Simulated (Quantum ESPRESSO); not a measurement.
# Gap and tunnelling decay at a withheld lattice constant: CsBr, caesium chloride type

How the rows were computed: Quantum ESPRESSO 7.5 (pw.x, pwcond.x with ikind = 0), PBE, GBRV ultrasoft, cubic crystals. κ is the slowest decay along [001] at mid-gap among three points across the current.

```
a (Å)  gap on the mesh (eV)  κ (1/Å)
4.056                 4.635    0.311
4.186                 4.808    0.313
4.315                 4.452    0.315
4.445                 4.122    0.317
```

To predict: What are gap and κ at a = 4.574 Å?

**Worked estimate.** A line through the rows at 4.315 and 4.445 Å gives a gap of 4.452 + 1.992 × (4.122 − 4.452) = 3.79 eV and κ = 0.319 1/Å. The two-band model κ = 0.5123 √(m* E_g/4) needs m* = 0.340 at 4.315 Å; with that mass and the new gap, κ = 0.291 1/Å.

**The withheld run.** The gap is 3.850 eV and κ = 0.319 1/Å. The line misses the gap by −0.055 eV and κ by −0.0 %; the two-band estimate misses κ by −8.8 %.

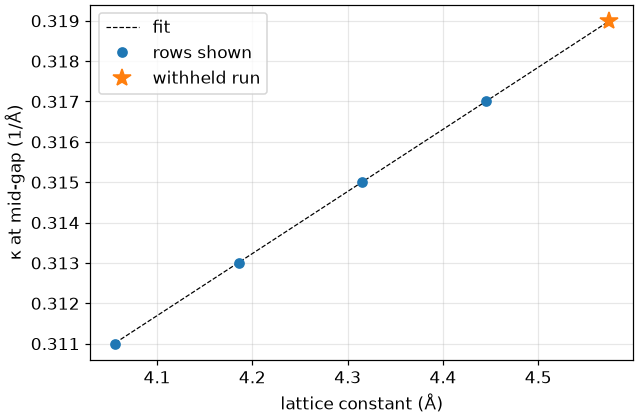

The rows shown, the fit and the withheld run.

Caveats: The structure type is imposed. Local and semilocal gaps and decay constants are too small; no spin-orbit coupling. For an indirect gap m* is a fitting number alone.

Wall times in the study that this comes from, which may hold more runs than are used here (PBE, CsBr, 2 atoms), all on 2 MPI ranks of Intel Xeon Platinum 8259CL at 2.50GHz (Skylake/Cascade Lake), shared host:

| program | run | k-mesh | cutoff | runs | wall time |
| --- | --- | --- | --- | --- | --- |
| Quantum ESPRESSO's pw.x | SCF | 6×6×6 | 40 Ry | 5 | 5.1 to 8.7 s each |
| Quantum ESPRESSO's pwcond.x | complex bands | – | – | 5 | 80 s to 2 min each |

Each time is that of one step. Some steps read the files of earlier runs, which need not all be listed here.

[Logs are printed without paths, hosts, clocks, repeated set-up lines and the standing remarks that a program may print on its own settings, such as how far it seeks lower states.]
